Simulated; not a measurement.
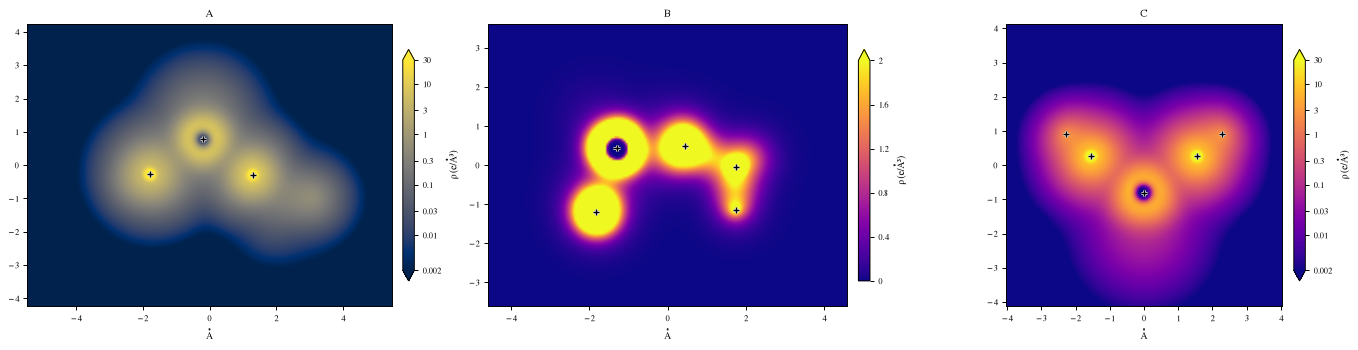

The electron density of 3 systems, each on a plane through atoms (crosses mark nuclei in the plane).

Level of theory: isolated molecule in a Gaussian basis; Kohn-Sham density functional theory, functional PBE0.

System 1: H2HfI2O2, the plane of atoms O4, Hf1 and O5. Geometry: PBE0-D4/def2-SVP; core potentials replace the inner electrons of Hf and I.

```xyz
7

Hf   -0.1951   -0.2910    0.0531
I     0.7956   -2.8339    0.0919
I    -2.8911   -0.2908    0.4790
O     0.6396    0.7097    1.4293
O     0.1539    0.4735   -1.6456
H     1.1019    1.2881    2.0342
H     0.3952    0.9444   -2.4419
```

System 2: CH5ClN2OW, the plane of atoms N3, C1 and H9. Geometry: PBE0-D4/def2-SVP; core potentials replace the inner electrons of W.

```xyz
11

C    -0.4944   -0.9875    1.7477
Cl   -1.3328    2.8325   -0.5300
N    -0.4463   -0.1492    0.6059
N     0.5232    0.2338   -2.1195
O     1.6885    1.6610    0.2197
W     0.2024    1.1064   -0.4174
H    -1.3965   -0.7684    2.3442
H    -0.5532   -2.0458    1.4404
H     0.3913   -0.8628    2.3953
H     1.2383    0.5594   -2.7663
H     0.1843   -0.6841   -2.3894
```

System 3: CH5MoNO2S, the plane of atoms N3, Mo2 and O4. Geometry: PBE0-D4/def2-SVP; core potentials replace the inner electrons of Mo.

```csv
atom,x (Å),y (Å),z (Å)
C,-1.2316,-1.6399,0.1713
Mo,0.0439,1.1164,-0.1092
N,1.9272,0.9652,-0.4250
O,-0.8154,-0.4752,-0.4796
O,-0.5527,2.3138,-1.1110
S,-0.2536,1.5561,1.9483
H,-0.4372,-2.4045,0.1360
H,-1.4774,-1.4323,1.2273
H,-2.1246,-2.0394,-0.3352
H,2.6104,0.6589,0.2620
H,2.3762,1.3236,-1.2642
```

Match each panel to its system.

Answer. Panel A is system 3, CH5MoNO2S: the plane holds Mo, N and O. Mo–N (1.92 Å): ρ is about 1.2 e/Å³ halfway. Panel B is system 2, CH5ClN2OW: the plane holds C, N, O, W and H. C–N (1.42 Å): ρ is about 2 e/Å³ halfway. Panel C is system 1, H2HfI2O2: the plane holds Hf, O and H. Hf–O (1.90 Å): the density is about 0.93 e/Å³ at the midpoint.

Cost: 3 timed runs behind this (inputs of 7 to 11 atoms) took 9 to 19 s of wall time each, on 2 threads of Arm Neoverse V1. Launch command of the longest: `dft run input.yaml --threads 2 --pin off --max-ram 5220MiB --events-out events.jsonl --progress --plain --runs-dir runs`. The hosts were shared, so the times are rough. The program was a development build.
